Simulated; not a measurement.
# Run report: CH2F4Ge, molecular dynamics (part 3 of 3)

Continued. System: CH2F4Ge, SMILES [F][GeH2][C](F)(F)F. Method: UKS r2SCAN-d3bjatm/6-31G*. The geometry comes from this level: PBE0-D4/def2-TZVP.

Geometry of the input (Å):
```
F  -1.2512  -1.7520  0.3235
Ge 0.2792  -0.9620  0.1340
C  -0.1663  0.9734  -0.1557
F  -0.9120  1.1644  -1.2498
F  0.9657  1.6847  -0.3135
F  -0.8277  1.5026  0.8797
H  0.9489  -1.5376  -1.1145
H  1.0553  -1.1305  1.4408
```

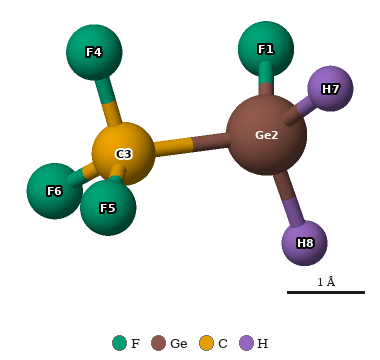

The geometry at step 41 of the log (ball-and-stick view, seen at a tilt; atoms are numbered from 1 in the order of the input).

Trajectory as extended XYZ, continued
```
8
Properties=species:S:1:pos:R:3:forces:R:3 step=31 time_fs=31.0 energy=-68442.45176 temperature=299.7
F    -1.2623   -1.7673    0.2465   -0.0198  -0.0795   0.0868
Ge    0.2601   -0.9636    0.1389    0.7028   1.0552  -0.2857
C    -0.1086    0.9977   -0.0816   -0.7396  -0.5105  -0.5599
F    -0.8965    1.0114   -1.2160    0.1242   0.3893   0.4339
F     0.9757    1.7577   -0.3639   -0.2299  -0.2285   0.3708
F    -0.8128    1.5745    0.9173    0.3113   0.0998  -0.2649
H     0.9717   -1.2148   -1.1898   -0.0723  -0.4267  -0.1600
H     1.1759   -1.1917    1.3314   -0.0766  -0.2990   0.3791
8
Properties=species:S:1:pos:R:3:forces:R:3 step=32 time_fs=32.0 energy=-68442.43421 temperature=278.0
F    -1.2612   -1.7662    0.2451   -0.0622  -0.0893   0.0786
Ge    0.2600   -0.9636    0.1381    0.4352   1.0993  -0.5304
C    -0.1016    0.9946   -0.0761   -1.1187  -0.4054  -0.7912
F    -0.8998    1.0081   -1.2178    0.2859   0.3453   0.6302
F     0.9717    1.7573   -0.3613   -0.0485  -0.1603   0.3247
F    -0.8099    1.5788    0.9171    0.3359   0.0129  -0.2521
H     0.9788   -1.2302   -1.1785   -0.0461  -0.4102  -0.2195
H     1.1458   -1.1715    1.3252    0.2186  -0.3923   0.7595
8
Properties=species:S:1:pos:R:3:forces:R:3 step=33 time_fs=33.0 energy=-68442.41225 temperature=251.0
F    -1.2602   -1.7652    0.2437   -0.1055  -0.0964   0.0685
Ge    0.2601   -0.9634    0.1373    0.2493   1.0889  -0.7189
C    -0.0955    0.9912   -0.0712   -1.4488  -0.2782  -0.9808
F    -0.9029    1.0050   -1.2194    0.4193   0.3013   0.7883
F     0.9678    1.7569   -0.3584    0.1266  -0.1002   0.2738
F    -0.8067    1.5831    0.9167    0.3524  -0.0807  -0.2389
H     0.9854   -1.2495   -1.1693   -0.0333  -0.3807  -0.2367
H     1.1177   -1.1551    1.3262    0.4401  -0.4539   1.0446
8
Properties=species:S:1:pos:R:3:forces:R:3 step=34 time_fs=34.0 energy=-68442.40054 temperature=236.4
F    -1.2592   -1.7642    0.2423   -0.1487  -0.1012   0.0568
Ge    0.2602   -0.9631    0.1364    0.2084   1.0137  -0.7612
C    -0.0906    0.9875   -0.0671   -1.7185  -0.1304  -1.1284
F    -0.9058    1.0020   -1.2206    0.5245   0.2586   0.9095
F     0.9639    1.7564   -0.3554    0.2878  -0.0532   0.2191
F    -0.8034    1.5873    0.9162    0.3579  -0.1782  -0.2249
H     0.9918   -1.2725   -1.1624   -0.0366  -0.3370  -0.2078
H     1.0939   -1.1430    1.3373    0.5253  -0.4723   1.1369
8
Properties=species:S:1:pos:R:3:forces:R:3 step=35 time_fs=35.0 energy=-68442.40582 temperature=242.7
F    -1.2582   -1.7632    0.2410   -0.1905  -0.1035   0.0437
Ge    0.2603   -0.9627    0.1354    0.3261   0.8758  -0.6105
C    -0.0871    0.9838   -0.0639   -1.9187   0.0337  -1.2354
F    -0.9084    0.9991   -1.2212    0.6021   0.2192   0.9964
F     0.9602    1.7558   -0.3523    0.4286  -0.0227   0.1616
F    -0.7999    1.5914    0.9155    0.3496  -0.2764  -0.2094
H     0.9978   -1.2987   -1.1575   -0.0548  -0.2793  -0.1387
H     1.0751   -1.1354    1.3592    0.4575  -0.4468   0.9924
8
Properties=species:S:1:pos:R:3:forces:R:3 step=36 time_fs=36.0 energy=-68442.42141 temperature=261.6
F    -1.2574   -1.7623    0.2397   -0.2297  -0.1035   0.0294
Ge    0.2604   -0.9621    0.1342    0.5562   0.6899  -0.2941
C    -0.0851    0.9801   -0.0617   -2.0435   0.2073  -1.3046
F    -0.9107    0.9963   -1.2214    0.6530   0.1856   1.0512
F     0.9567    1.7553   -0.3491    0.5444  -0.0108   0.1021
F    -0.7963    1.5954    0.9148    0.3251  -0.3717  -0.1914
H     1.0032   -1.3276   -1.1539   -0.0830  -0.2093  -0.0432
H     1.0606   -1.1321    1.3906    0.2775  -0.3875   0.6505
8
Properties=species:S:1:pos:R:3:forces:R:3 step=37 time_fs=37.0 energy=-68442.43422 temperature=277.5
F    -1.2567   -1.7615    0.2384   -0.2656  -0.1010   0.0141
Ge    0.2606   -0.9615    0.1331    0.8216   0.4771   0.1090
C    -0.0848    0.9765   -0.0605   -2.0897   0.3811  -1.3390
F    -0.9127    0.9937   -1.2211    0.6773   0.1604   1.0752
F     0.9534    1.7548   -0.3458    0.6326  -0.0174   0.0413
F    -0.7924    1.5992    0.9140    0.2825  -0.4602  -0.1697
H     1.0079   -1.3585   -1.1507   -0.1145  -0.1305   0.0609
H     1.0488   -1.1325    1.4283    0.0559  -0.3095   0.2081
8
Properties=species:S:1:pos:R:3:forces:R:3 step=38 time_fs=38.0 energy=-68442.43587 temperature=279.7
F    -1.2561   -1.7607    0.2371   -0.2978  -0.0961  -0.0018
Ge    0.2610   -0.9608    0.1320    1.0540   0.2586   0.5167
C    -0.0861    0.9733   -0.0604   -2.0572   0.5439  -1.3413
F    -0.9143    0.9911   -1.2202    0.6747   0.1466   1.0687
F     0.9505    1.7542   -0.3426    0.6928  -0.0406  -0.0207
F    -0.7885    1.6028    0.9131    0.2208  -0.5381  -0.1431
H     1.0115   -1.3906   -1.1470   -0.1419  -0.0477   0.1562
H     1.0376   -1.1359    1.4679   -0.1453  -0.2265  -0.2347
8
Properties=species:S:1:pos:R:3:forces:R:3 step=39 time_fs=39.0 energy=-68442.42733 temperature=269.3
F    -1.2557   -1.7600    0.2358   -0.3264  -0.0889  -0.0184
Ge    0.2614   -0.9600    0.1309    1.2139   0.0517   0.8755
C    -0.0891    0.9705   -0.0614   -1.9479   0.6835  -1.3124
F    -0.9156    0.9886   -1.2188    0.6442   0.1466   1.0309
F     0.9479    1.7537   -0.3393    0.7264  -0.0767  -0.0842
F    -0.7844    1.6061    0.9121    0.1397  -0.6020  -0.1109
H     1.0137   -1.4232   -1.1417   -0.1586   0.0335   0.2289
H     1.0250   -1.1414    1.5053   -0.2914  -0.1477  -0.6093
8
Properties=species:S:1:pos:R:3:forces:R:3 step=40 time_fs=40.0 energy=-68442.41588 temperature=255.2
F    -1.2555   -1.7593    0.2345   -0.3517  -0.0800  -0.0356
Ge    0.2621   -0.9593    0.1300    1.2873  -0.1302   1.1627
C    -0.0936    0.9682   -0.0634   -1.7652   0.7886  -1.2517
F    -0.9166    0.9862   -1.2168    0.5844   0.1624   0.9596
F     0.9457    1.7531   -0.3361    0.7365  -0.1209  -0.1497
F    -0.7802    1.6091    0.9111    0.0401  -0.6493  -0.0727
H     1.0144   -1.4555   -1.1343   -0.1598   0.1077   0.2698
H     1.0096   -1.1484    1.5369   -0.3715  -0.0784  -0.8825
8
Properties=species:S:1:pos:R:3:forces:R:3 step=41 time_fs=41.0 energy=-68442.40953 temperature=247.4
F    -1.2554   -1.7586    0.2332   -0.3741  -0.0695  -0.0534
Ge    0.2629   -0.9585    0.1292    1.2749  -0.2774   1.3733
C    -0.0996    0.9666   -0.0665   -1.5142   0.8495  -1.1566
F    -0.9172    0.9838   -1.2144    0.4939   0.1950   0.8523
F     0.9439    1.7524   -0.3330    0.7267  -0.1684  -0.2177
F    -0.7761    1.6118    0.9100   -0.0761  -0.6784  -0.0286
H     1.0135   -1.4868   -1.1242   -0.1430   0.1702   0.2746
H     0.9906   -1.1561    1.5600   -0.3881  -0.0210  -1.0439
8
Properties=species:S:1:pos:R:3:forces:R:3 step=42 time_fs=42.0 energy=-68442.41287 temperature=251.7
F    -1.2555   -1.7580    0.2319   -0.3941  -0.0581  -0.0722
Ge    0.2638   -0.9578    0.1286    1.1831  -0.3832   1.5063
C    -0.1068    0.9656   -0.0705   -1.2011   0.8602  -1.0235
F    -0.9176    0.9816   -1.2115    0.3711   0.2445   0.7061
F     0.9425    1.7516   -0.3299    0.7013  -0.2146  -0.2883
F    -0.7719    1.6141    0.9089   -0.2058  -0.6891   0.0203
H     1.0113   -1.5164   -1.1116   -0.1076   0.2175   0.2429
H     0.9679   -1.1640    1.5731   -0.3470   0.0227  -1.0916
8
Properties=species:S:1:pos:R:3:forces:R:3 step=43 time_fs=43.0 energy=-68442.42504 temperature=266.8
F    -1.2558   -1.7574    0.2305   -0.4120  -0.0459  -0.0920
Ge    0.2650   -0.9572    0.1282    1.0195  -0.4436   1.5565
C    -0.1149    0.9654   -0.0753   -0.8333   0.8189  -0.8483
F    -0.9179    0.9794   -1.2083    0.2155   0.3097   0.5185
F     0.9414    1.7508   -0.3271    0.6642  -0.2557  -0.3615
F    -0.7679    1.6161    0.9078   -0.3450  -0.6823   0.0724
H     1.0081   -1.5439   -1.0966   -0.0555   0.2479   0.1781
H     0.9419   -1.1717    1.5758   -0.2535   0.0509  -1.0237
8
Properties=species:S:1:pos:R:3:forces:R:3 step=44 time_fs=44.0 energy=-68442.43980 temperature=285.0
F    -1.2563   -1.7569    0.2291   -0.4276  -0.0332  -0.1130
Ge    0.2662   -0.9566    0.1280    0.7924  -0.4574   1.5126
C    -0.1237    0.9658   -0.0807   -0.4209   0.7284  -0.6286
F    -0.9180    0.9775   -1.2048    0.0280   0.3886   0.2890
F     0.9406    1.7498   -0.3244    0.6193  -0.2890  -0.4365
F    -0.7640    1.6177    0.9068   -0.4887  -0.6602   0.1256
H     1.0043   -1.5691   -1.0799    0.0093   0.2617   0.0872
H     0.9134   -1.1789    1.5687   -0.1118   0.0612  -0.8364
8
Properties=species:S:1:pos:R:3:forces:R:3 step=45 time_fs=45.0 energy=-68442.44722 temperature=293.8
F    -1.2571   -1.7563    0.2276   -0.4401  -0.0200  -0.1348
Ge    0.2676   -0.9561    0.1280    0.5128  -0.4275   1.3619
C    -0.1329    0.9668   -0.0867    0.0238   0.5962  -0.3642
F    -0.9181    0.9757   -1.2011   -0.1879   0.4775   0.0199
F     0.9402    1.7487   -0.3219    0.5697  -0.3132  -0.5120
F    -0.7604    1.6190    0.9058   -0.6315  -0.6261   0.1772
H     1.0007   -1.5917   -1.0624    0.0804   0.2617  -0.0193
H     0.8839   -1.1855    1.5536    0.0727   0.0513  -0.5287
8
Properties=species:S:1:pos:R:3:forces:R:3 step=46 time_fs=46.0 energy=-68442.43743 temperature=280.7
F    -1.2580   -1.7558    0.2260   -0.4476  -0.0060  -0.1570
Ge    0.2690   -0.9556    0.1281    0.1991  -0.3621   1.1036
C    -0.1420    0.9682   -0.0930    0.4851   0.4341  -0.0598
F    -0.9183    0.9742   -1.1974   -0.4255   0.5718  -0.2816
F     0.9400    1.7474   -0.3197    0.5183  -0.3280  -0.5864
F    -0.7571    1.6199    0.9049   -0.7675  -0.5841   0.2242
H     0.9978   -1.6119   -1.0450    0.1497   0.2533  -0.1283
H     0.8551   -1.1916    1.5334    0.2884   0.0210  -0.1148
8
Properties=species:S:1:pos:R:3:forces:R:3 step=47 time_fs=47.0 energy=-68442.40610 temperature=240.8
F    -1.2592   -1.7552    0.2244   -0.4470   0.0094  -0.1787
Ge    0.2705   -0.9552    0.1285   -0.1190  -0.2775   0.7673
C    -0.1508    0.9700   -0.0993    0.9431   0.2564   0.2742
F    -0.9187    0.9729   -1.1939   -0.6734   0.6657  -0.6024
F     0.9401    1.7459   -0.3178    0.4671  -0.3340  -0.6577
F    -0.7542    1.6206    0.9041   -0.8910  -0.5387   0.2639
H     0.9963   -1.6296   -1.0289    0.2083   0.2434  -0.2249
H     0.8291   -1.1975    1.5121    0.5119  -0.0248   0.3584
8
Properties=species:S:1:pos:R:3:forces:R:3 step=48 time_fs=48.0 energy=-68442.35960 temperature=182.2
F    -1.2607   -1.7547    0.2227   -0.4347   0.0273  -0.1988
Ge    0.2719   -0.9548    0.1289   -0.3986  -0.1994   0.4276
C    -0.1588    0.9721   -0.1054    1.3745   0.0785   0.6201
F    -0.9195    0.9720   -1.1907   -0.9161   0.7533  -0.9233
F     0.9405    1.7443   -0.3162    0.4179  -0.3325  -0.7237
F    -0.7518    1.6210    0.9035   -0.9964  -0.4943   0.2937
H     0.9968   -1.6450   -1.0150    0.2481   0.2394  -0.2952
H     0.8079   -1.2037    1.4942    0.7054  -0.0721   0.7995
8
Properties=species:S:1:pos:R:3:forces:R:3 step=49 time_fs=49.0 energy=-68442.31453 temperature=125.5
F    -1.2623   -1.7541    0.2208   -0.4068   0.0485  -0.2158
Ge    0.2733   -0.9545    0.1294   -0.5930  -0.1595   0.1925
C    -0.1656    0.9742   -0.1110    1.7521  -0.0856   0.9527
F    -0.9207    0.9715   -1.1880   -1.1334   0.8286  -1.2180
F     0.9410    1.7425   -0.3150    0.3724  -0.3250  -0.7821
F    -0.7499    1.6211    0.9030   -1.0793  -0.4546   0.3121
H     0.9997   -1.6581   -1.0038    0.2634   0.2469  -0.3294
H     0.7935   -1.2106    1.4840    0.8246  -0.0993   1.0881
8
Properties=species:S:1:pos:R:3:forces:R:3 step=50 time_fs=50.0 energy=-68442.28834 temperature=92.3
F    -1.2641   -1.7536    0.2189   -0.3607   0.0739  -0.2289
Ge    0.2746   -0.9541    0.1299   -0.6703  -0.1834   0.1531
C    -0.1711    0.9762   -0.1159    2.0488  -0.2247   1.2417
F    -0.9225    0.9714   -1.1859   -1.3034   0.8870  -1.4576
F     0.9418    1.7405   -0.3141    0.3319  -0.3125  -0.8309
F    -0.7485    1.6211    0.9026   -1.1362  -0.4224   0.3185
H     1.0051   -1.6688   -0.9959    0.2522   0.2684  -0.3240
H     0.7870   -1.2184    1.4842    0.8377  -0.0863   1.1281
```

Summary

| quantity | value |
| --- | --- |
| outcome | finished |
| mean temperature over the second half | 245 K |
| trajectory | 50 steps, 50 fs |
| ensemble | nve |
| temperature in the input | 500 K |
| time step | 1 fs |
| potential energy (last step) | −68442.2884 eV |
| mean-field energy (last step) | −68442.2536 eV |
| dispersion energy (last step) | −0.0348 eV |
| SCF solution under orbital rotations (last step) | stable |
| largest force (length of the vector) (last step) | 2.406 eV/Å |
| dipole moment (last step) | 1.95 D |
| hardware | 4 threads of Arm Neoverse V1, 23 GiB of memory available, shared host |
| wall time | 3.7 min (CPU time 14 min) |
| peak memory | 0.43 GiB |

Remarks

So short a trajectory is not equilibrated.
